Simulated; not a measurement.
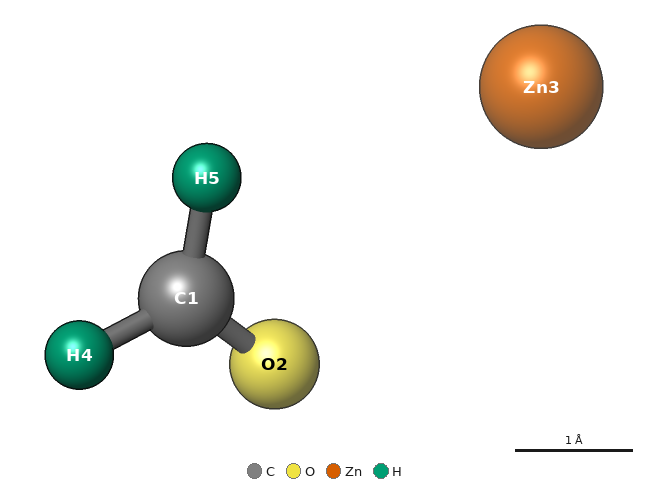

Simulated data, not a measurement (program: the program).

Orthographic view. Depth is shown by fading: the farther an atom, the more it takes the colour of the background. The species has charge +1 and is a spin doublet. Geometry: the geometry of the neutral molecule.

Give the distance matrix in Å.

```tsv
atom	C1	O2	Zn3	H4	H5
C1	0.00				
O2	1.20	0.00			
Zn3	3.74	3.34	0.00		
H4	1.11	2.01	4.85	0.00	
H5	1.11	2.02	3.34	1.88	0.00
```

The PBE-D4/def2-TZVPP run behind this (5 atoms in its input) needed 5 s (wall time) on 2 threads of Arm Neoverse V2. The host was shared, so the time is rough. The program was a development build.
